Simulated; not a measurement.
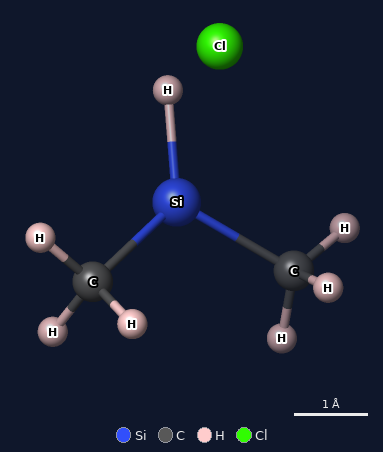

This is the input geometry for a constrained relaxation of C$_{2}$H$_{7}$ClSi. The picture is a ball-and-stick view, seen at a tilt.

The reaction that was planned forms Si1–H4, Si1–Cl5 and breaks H4–Cl5 (atoms numbered from 1 in input order).

Level of theory: RKS PBE0-D4/def2-SVP.

The input:
```yaml
crystal:
  periodic: [false, false, false]
  atoms:
    - {symbol: Si, position_ang: [-0.319300, 0.233900, 0.601600]}
    - {symbol: C, position_ang: [1.241700, -0.848400, 0.610300]}
    - {symbol: C, position_ang: [-1.254000, -0.079000, -1.022600]}
    - {symbol: H, position_ang: [-0.466600, 1.529000, 1.452900]}
    - {symbol: Cl, position_ang: [0.427600, 2.787100, 0.594800]}
    - {symbol: H, position_ang: [1.677900, -0.931300, -0.385200]}
    - {symbol: H, position_ang: [1.028100, -1.854500, 0.965300]}
    - {symbol: H, position_ang: [1.994300, -0.421100, 1.267000]}
    - {symbol: H, position_ang: [-2.155600, 0.523700, -1.079400]}
    - {symbol: H, position_ang: [-1.542400, -1.123000, -1.128300]}
    - {symbol: H, position_ang: [-0.631500, 0.183700, -1.876400]}
basis:
  gaussian: {orbitals: def2-SVP}
hamiltonian: {xc: pbe0, dispersion: d4}
relax: {f_tol: 0.08, max_steps: 120, escape_saddle: false, constraints: [{distance: [0, 3]}, {distance: [0, 4]}, {distance: [3, 4]}]}
```

Q: Where does the constrained relaxation end?

A: Cl5 moves most after the best rigid fit: 0.098 Å. By element the largest moves are Cl 0.098 Å, H 0.096 Å, Si 0.067 Å, C 0.028 Å. Near-neighbour distances that change, for instance: Si1–C2 1.900 → 1.869 Å, C2–H6 1.090 → 1.102 Å. Bond angles that change, for instance: C2–Si1–C3 108.3° → 112.0°, C3–Si1–H4 123.9° → 121.1°, C2–Si1–H4 123.3° → 120.8°. The optimiser took 3 steps.

Final geometry:

```xyz
11

Si   -0.3285    0.1696    0.5839
C     1.2545   -0.8245    0.6151
C    -1.2711   -0.0651   -1.0128
H    -0.4623    1.4807    1.4127
Cl    0.4554    2.7113    0.5397
H     1.7300   -0.8513   -0.3787
H     1.0309   -1.8614    0.9206
H     1.9569   -0.3914    1.3433
H    -2.1594    0.5814   -1.0523
H    -1.5883   -1.1179   -1.1019
H    -0.6179    0.1688   -1.8695
```

The end point in the same view:

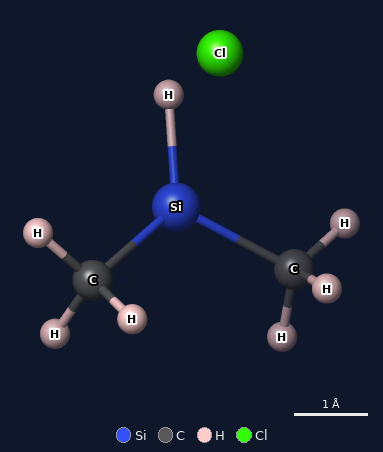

Cost: the PBE0-D4/def2-SVP run behind this (11 atoms in its input) took 6.5 s on 4 threads (processor not recorded). The program was a development build.
